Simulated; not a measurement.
# Geometry relaxation, with input and output: H2O

The run: geometry relaxation of H2O. Method and program: RHF/def2-SVPD.

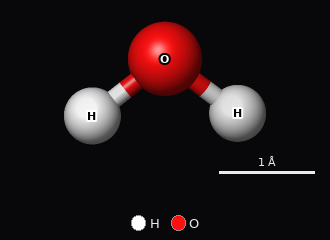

The starting structure (ball-and-stick view, seen at a tilt). Bond lengths as drawn: H–O 0.97 Å.

Key numbers

```tsv
quantity	value
outcome	converged
total energy	−2067.3775 eV
mean-field energy	−2067.3775 eV
largest force (length of the vector) at the end	0.002 eV/Å
hardware	1 thread of Arm Neoverse N1, 98 GiB of memory available, shared host
wall time	0.82 s
peak memory	0.077 GiB
```

The input
```yaml
crystal:
  periodic: [false, false, false]
  atoms:
    - { symbol: H, position_ang: [-0.004442, 0.0, -0.009228] }
    - { symbol: O, position_ang: [-0.003186, 0.0, 0.962675] }
    - { symbol: H, position_ang: [0.937628, 0.0, 1.206553] }
basis:
  gaussian: { orbitals: def2-SVPD }
hamiltonian:
  xc: hf
output:
  forces: true
relax:
  f_tol: 0.003
  max_steps: 120
```

Run as:
```bash
dft run input.yaml --threads 1 --pin off --max-ram 2560MiB --backend cpu --events-out ev --progress --plain --runs-dir out
```

What the program printed
```
The last accepted step is kept in [file] (removed where the run ends without a failure and the disk answers)
Engine: dft, aarch64-unknown-linux-gnu
Functional definition: HF
  exchange = exact_x
  correlation = 0
332 factors; their error is unknown
mean field evaluation 1: about -2065.5391 eV, gradient 3.1e1 eV
mean field evaluation 2: about -2066.6161 eV, gradient 1.9e1 eV
mean field evaluation 4: about -2067.2551 eV, gradient 3.1e-1 eV
mean field evaluation 8: about -2067.3308 eV, gradient 6.2e-4 eV
mean field -2067.33084954 eV, -75.9730074335 hartree, gradient 1.2e-5 eV, S^2 0.000000; 0 other end points of the search recorded, 0 dependent functions left out
the calculation of the forces begins
reference -2067.33084954 eV, -75.9730074335 hartree; 5, 5 occupied and 34, 34 virtual orbitals, 332 factors
relax step   1: F+E_penalty+E_count = -2067.33084954 eV  Δ(F+E_penalty+E_count) = +0.000e0 eV  max|allowed force component| = 1.587e0 eV/Å  Δτ_max = 0.0000 Å  (29 SCF iters, accepted)
these checks for a lower state are left out or cut short: starts, cluster_reference, orbital_swaps, neighbouring_geometries, increment
332 factors; their error is unknown
mean field evaluation 16: about -2067.3749 eV, gradient 1.1e-4 eV
mean field -2067.37486429 eV, -75.9746249455 hartree, gradient 5.8e-6 eV, S^2 0.000000; 0 other end points of the search recorded, 0 dependent functions left out
the calculation of the forces begins
reference -2067.37486429 eV, -75.9746249455 hartree; 5, 5 occupied and 34, 34 virtual orbitals, 332 factors
relax step   2: F+E_penalty+E_count = -2067.37486429 eV  Δ(F+E_penalty+E_count) = -4.401e-2 eV  max|allowed force component| = 3.974e-1 eV/Å  Δτ_max = 0.0171 Å  (27 SCF iters, accepted)
these checks for a lower state are left out or cut short: starts, cluster_reference, orbital_swaps, neighbouring_geometries, increment
332 factors; their error is unknown
mean field -2067.37715973 eV, -75.9747093015 hartree, gradient 5.9e-6 eV, S^2 0.000000; 0 other end points of the search recorded, 0 dependent functions left out
the calculation of the forces begins
reference -2067.37715973 eV, -75.9747093015 hartree; 5, 5 occupied and 34, 34 virtual orbitals, 332 factors
relax step   3: F+E_penalty+E_count = -2067.37715973 eV  Δ(F+E_penalty+E_count) = -2.295e-3 eV  max|allowed force component| = 6.743e-2 eV/Å  Δτ_max = 0.0052 Å  (28 SCF iters, accepted)
these checks for a lower state are left out or cut short: starts, cluster_reference, orbital_swaps, neighbouring_geometries, increment
332 factors; their error is unknown
mean field evaluation 32: about -2067.3775 eV, gradient 5.9e-6 eV
mean field -2067.37753834 eV, -75.9747232150 hartree, gradient 5.9e-6 eV, S^2 0.000000; 0 other end points of the search recorded, 0 dependent functions left out
the calculation of the forces begins
reference -2067.37753834 eV, -75.9747232150 hartree; 5, 5 occupied and 34, 34 virtual orbitals, 332 factors
relax step   4: F+E_penalty+E_count = -2067.37753834 eV  Δ(F+E_penalty+E_count) = -3.786e-4 eV  max|allowed force component| = 2.091e-3 eV/Å  Δτ_max = 0.0040 Å  (28 SCF iters, accepted)
```

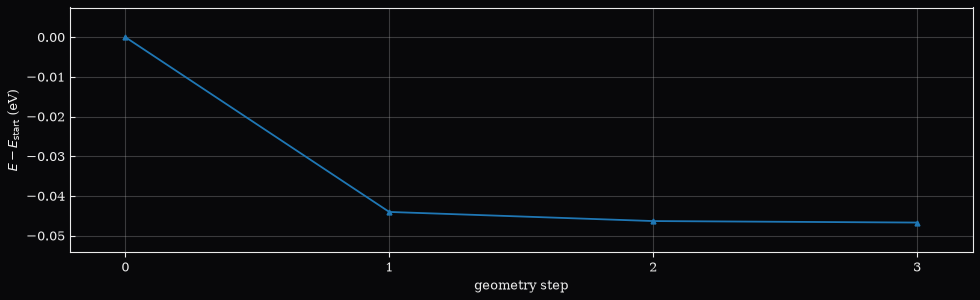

Progress of the relaxation, step by step (the first geometry is step 0 here and step 1 in the log).

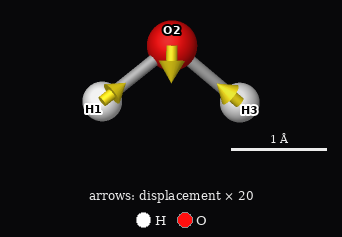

The starting structure with the displacements as yellow arrows, magnified 20 times (ball-and-stick view, seen at a tilt). The two geometries are laid on each other by the best rigid fit. After 3 geometry steps the energy has fallen by 0.047 eV. The largest force component goes from 1.6 to 0.0021 eV/Å. The atom that moves furthest after the best rigid fit is O2 (0.020 Å). Largest moves by element: O 0.020 Å, H 0.016 Å. Among the contacts that change: H1–O2 0.972 → 0.943 Å. (Atoms are counted from 1 in the order of the input.)

```
332 factors; their error is unknown
mean field -2067.37753834 eV, -75.9747232150 hartree, gradient 5.9e-6 eV, S^2 0.000000; 1 other end points of the search recorded, 0 dependent functions left out
the calculation of the forces begins
reference -2067.37753834 eV, -75.9747232150 hartree; 5, 5 occupied and 34, 34 virtual orbitals, 332 factors
Total energy: -2067.37753834 eV, -75.9747232150 hartree
Atom 0 at    -0.004291     0.000000     0.007251 Å, force    -0.001285    -0.000000    -0.002091 eV/Å
Atom 1 at     0.012583    -0.000000     0.950457 Å, force    -0.000419     0.000000     0.000325 eV/Å
Atom 2 at     0.921708     0.000000     1.202292 Å, force     0.001704    -0.000000     0.001767 eV/Å
Dipole moment:     0.326558     0.000000    -0.253039 e Å
```

Trajectory as extended XYZ (Å, eV, eV/Å), 4 frames, from step=1 to step=4
```
3
Properties=species:S:1:pos:R:3:forces:R:3 step=1 energy=-2067.33085
H    -0.0044    0.0000   -0.0092   -0.0753   0.0000   1.5422
O    -0.0032    0.0000    0.9627    1.5874   0.0000  -1.2301
H     0.9376    0.0000    1.2066   -1.5121   0.0000  -0.3121
3
Properties=species:S:1:pos:R:3:forces:R:3 step=2 energy=-2067.37486
H     0.0008    0.0000    0.0070   -0.1042   0.0000   0.2759
O     0.0060    0.0000    0.9555    0.3974   0.0000  -0.3079
H     0.9232    0.0000    1.1974   -0.2932   0.0000   0.0320
3
Properties=species:S:1:pos:R:3:forces:R:3 step=3 energy=-2067.37716
H    -0.0008    0.0000    0.0092   -0.0627   0.0000  -0.0268
O     0.0101    0.0000    0.9524    0.0524   0.0000  -0.0406
H     0.9207    0.0000    1.1985    0.0103   0.0000   0.0674
3
Properties=species:S:1:pos:R:3:forces:R:3 step=4 energy=-2067.37754
H    -0.0043    0.0000    0.0073   -0.0013   0.0000  -0.0021
O     0.0126    0.0000    0.9505   -0.0004   0.0000   0.0003
H     0.9217    0.0000    1.2023    0.0017   0.0000   0.0018
```
